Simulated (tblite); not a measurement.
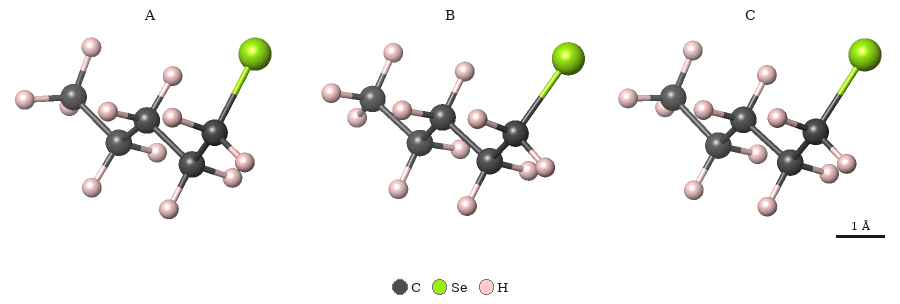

3 geometries from one relaxation of C5H11Se (multiplicity 2), in shuffled order. The picture is a ball-and-stick view, seen from a free direction.

These are results of GFN2-xTB geometry optimisation, gas phase in tblite, not measurements. 

Order the frames from highest to lowest energy.

A, C, B. They are steps 0, 18, 61, at +0.388 eV, +0.036 eV relative to the last. The Se atom moves most after the best rigid fit: 0.42 Å. Largest moves by element: Se 0.42 Å, H 0.37 Å, C 0.11 Å. Among the contacts that change: C–Se 3.032 → 3.393 Å, C–H 1.120 → 1.088 Å, C–C 1.494 → 1.525 Å, C–Se 1.955 → 1.968 Å. Among the angles between lasting bonds that change: Se–C–H 113.2° → 105.8°, C–C–Se 106.6° → 113.1°, C–C–C 107.3° → 112.2°. Among other motions, groups turn about C–C by about 20°. After 61 geometry steps the energy has fallen by 0.388 eV.

Time and hardware: the GFN2-xTB geometry optimisation behind this (17 atoms in its input) took 0.36 s of wall time on one thread of Arm Neoverse V1, with a peak memory of 0.18 GiB. The host was shared with other jobs.
